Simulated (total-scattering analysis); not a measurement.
# Amorphous Cu: g(r) and the number of neighbours

Amorphous Cu at 300 K, in a periodic box of 500 atoms; classical molecular dynamics, EAM Cu potential (Mishin et al., Phys. Rev. B 63, 224106 (2001)). The density is 8.58 g/cm³. All curves are averages over 8.0 ps. How it was made: 500 atoms placed at random at 7.99 g/cm³, melted at 1830 K for 8 ps, cooled at 25 K/ps. So fast a quench leaves no time for crystals.

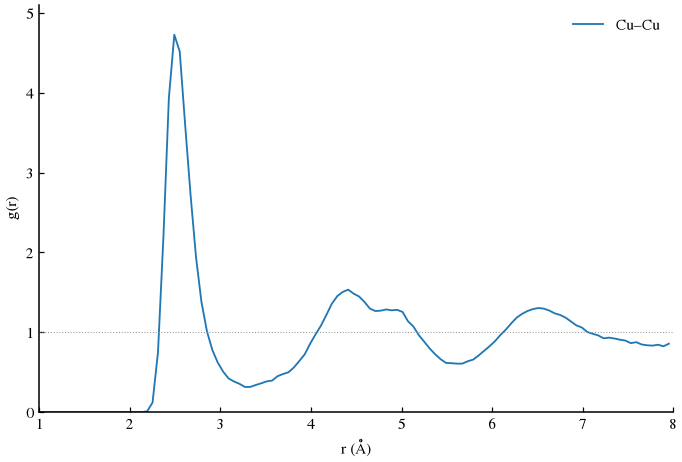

The Cu–Cu curve has its first peak at 2.50 Å and its first minimum at 3.32 Å. Counting up to there gives 12.77 Cu atoms around each Cu. g(r) doesn't fall to zero there (it stays at 0.33), so the count depends somewhat on where the shell is taken to end. At larger r the curves settle towards 1, since the order is only local.

Unless a measurement is named, the values are calculated.

Measured cost: 35 s on 1 thread of Arm Neoverse V1, shared host (LAMMPS, dynamics of 42188 steps in all, Cu, 500 atoms).
